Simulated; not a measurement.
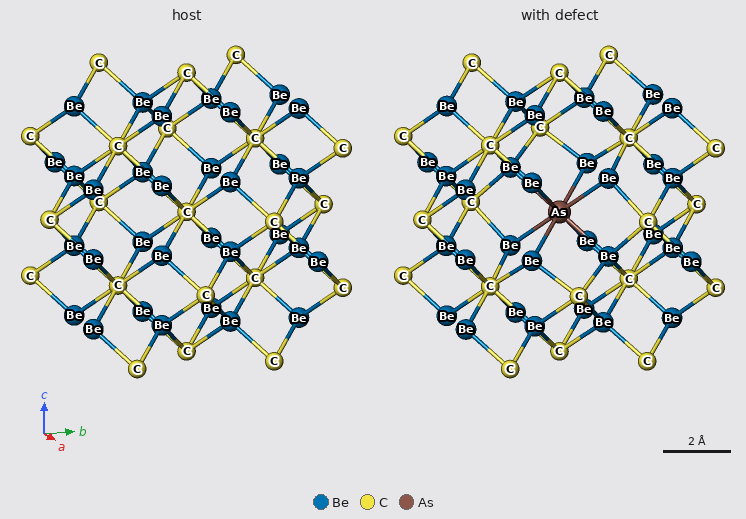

Left: perfect Be$_{2}$C. Right: the same region with one point defect, after relaxing the atoms in a supercell of 96 sites. The picture is a ball-and-stick view of the atoms within 5.4 Å of one point, in a slice 4.2 Å thick across the line of sight, seen slightly off an axis.

Level of theory: DFT, PBEsol, PAW, plane waves. Settings: plane-wave cutoff 420 eV; k-point mesh 1 × 1 × 1; mesh shifted by (0.25, 0.25, 0.25); no spin polarisation. Fermi-Dirac smearing of 0.01 eV. A uniform background neutralises the charged cell. The axes drawn are those of the host's conventional cell.

> Which defect is it?

A carbon atom is replaced by arsenic.

The charge state of the cell is +1.

> What does the relaxation do around it?

In the host the C atom has 8 Be at 1.87 Å; the As atom ends with 8 Be at 2.08 to 2.09 Å. Of the host's atoms, a beryllium atom moves furthest from its site, by 0.22 Å.

Limits of the set-up: the cell is charged, on a uniform background, and energies carry no finite-size correction.

The PBEsol relaxation behind this (96 atoms in its input) took 5.9 s (wall time) on one NVIDIA GB300 GPU, with 8 threads of Arm Neoverse V2. The machine was shared with other jobs. The program was a development build.
